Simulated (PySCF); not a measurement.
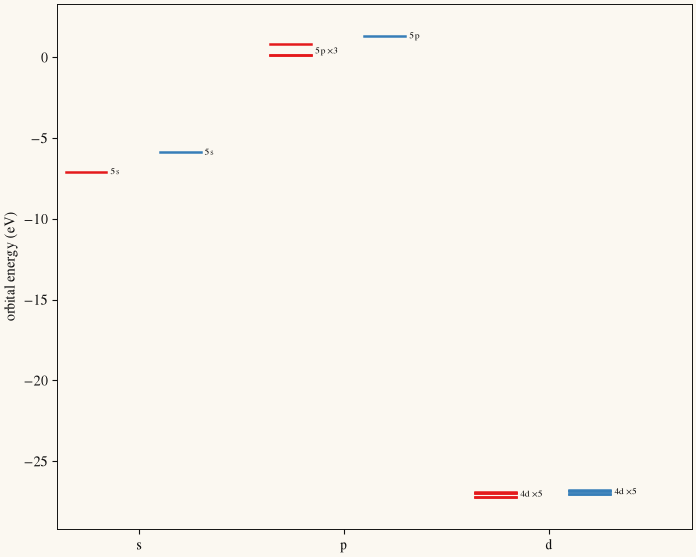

**Figure 1.** Orbital energies of the mean field, from the top down to −27.2 eV, by angular momentum, α spin at the left of each column and β at the right; ×n counts the orbitals under one label. The highest filled orbital is 5p β at 1.31 eV, the lowest empty one p β at 1.64 eV. A filled level above zero isn't a property of the atom (see the remarks).

# Sb⁻: atomic calculation

- system: Sb⁻, configuration 1s2 2s2 2p6 3s2 3p6 3d10 4s2 4p6 4d10 5s2 5p4, multiplicity 3.
- method: unrestricted revPBE, aug-cc-pwCVTZ-DK3 plus 1 even-tempered diffuse shell per l, spin-free X2C-1e, Gaussian nucleus (PySCF)

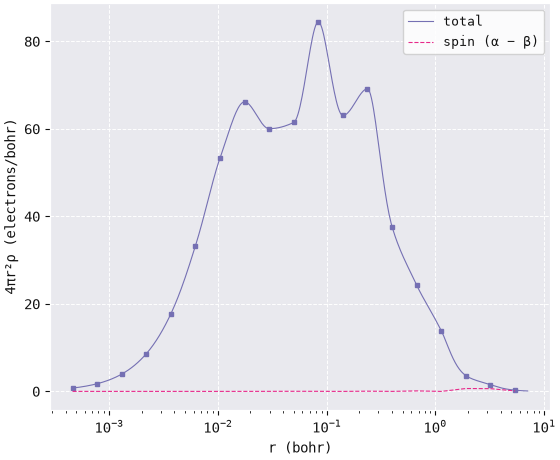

**Figure 2.** Spherically averaged radial density 4πr²ρ of the mean field and its spin part; markers are the stored points, which are sparse, and the line is a monotone interpolation between them. The largest stored value is 84.5 electrons/bohr at r = 0.084 bohr. Root-mean-square radii of the shells: 3p 0.354, 4s 0.841, 4p 0.911, 4d 1.12, 5s 2.44, 5p 3.93 bohr. That of 5p is set by the basis, since the level lies above zero.

These pictures come from the run below.

The input:
```python
from pyscf import gto, scf, dft, mp, cc
import basis_set_exchange as bse
mol = gto.M(atom="Sb 0 0 0", charge=-1, spin=2, symmetry="D2h",
            basis=gto.basis.parse(bse.get_basis("aug-cc-pwCVTZ-DK3", elements=["Sb"], fmt="nwchem", augment_diffuse=1)),
            nucmod="G")
mf = dft.UKS(mol, xc="PBE_R,PBE").sfx2c1e()
mf.irrep_nelec = {'Ag': (9, 9), 'B1g': (2, 2), 'B2g': (2, 2), 'B3g': (2, 2), 'B1u': (4, 3), 'B2u': (4, 4), 'B3u': (4, 3)}
mf.kernel()
```

The script is an equivalent of what the driver set up; the driver started from orbitals of its own, so the log can be shorter than this script's would be, and it computed the properties (radii, ⟨L²⟩, response) afterwards. It held the occupations shell by shell, which the script's counts by irreducible representation don't always enforce.

The program's output (extracts):
```
damping factor = 0
level_shift factor = 0
DIIS = <class 'pyscf.scf.diis.CDIIS'>
diis_start_cycle = 1
diis_space = 10
diis_damp = 0
SCF conv_tol = 1e-09
SCF conv_tol_grad = None
number electrons alpha = 27  beta = 25
XC functionals = PBE_R,PBE
    Y. Zhang and W. Yang.,  Phys. Rev. Lett. 80, 890 (1998)
    J. P. Perdew, K. Burke, and M. Ernzerhof.,  Phys. Rev. Lett. 77, 3865 (1996)
    J. P. Perdew, K. Burke, and M. Ernzerhof.,  Phys. Rev. Lett. 78, 1396 (1997)
cycle= 1 E= -6480.40875673834  delta_E= -0.0208  |g|= 0.0581  |ddm|= 0.529
cycle= 2 E= -6480.40863620771  delta_E= 0.000121  |g|= 0.0267  |ddm|= 0.123
cycle= 3 E= -6480.40838114722  delta_E= 0.000255  |g|= 0.0351  |ddm|= 0.174
cycle= 4 E= -6480.40918489057  delta_E= -0.000804  |g|= 0.00156  |ddm|= 0.0876
cycle= 5 E= -6480.40918802261  delta_E= -3.13e-06  |g|= 0.000966  |ddm|= 0.0137
cycle= 6 E= -6480.40918983399  delta_E= -1.81e-06  |g|= 0.000254  |ddm|= 0.00734
cycle= 7 E= -6480.40918993598  delta_E= -1.02e-07  |g|= 2.23e-05  |ddm|= 0.00168
cycle= 8 E= -6480.4091899369  delta_E= -9.23e-10  |g|= 4.45e-06  |ddm|= 0.000149
converged SCF energy = -6480.4091899369  <S^2> = 2.0238637  2S+1 = 3.0158672
```

Results in brief:

```tsv
quantity	value
outcome	converged; a filled orbital lies above zero
total energy	−6480.4092 hartree
⟨S²⟩	2.024
⟨L²⟩	2.04
SCF iterations	8
hardware	1 CPU thread, shared host
CPU time	4.4 s (integrals apart)
```

Remarks:

The highest filled orbital (5p, 1.31 eV) lies above zero. That is common for anions, where the functional's self-interaction leaves the outer electrons unbound; only the finite basis holds them, so such levels depend on it. Radii and densities are those of the two-component orbitals, without the picture-change correction, so the innermost s shells come out slightly too small (about 1 % for 1s near Z = 40, more for heavier atoms).
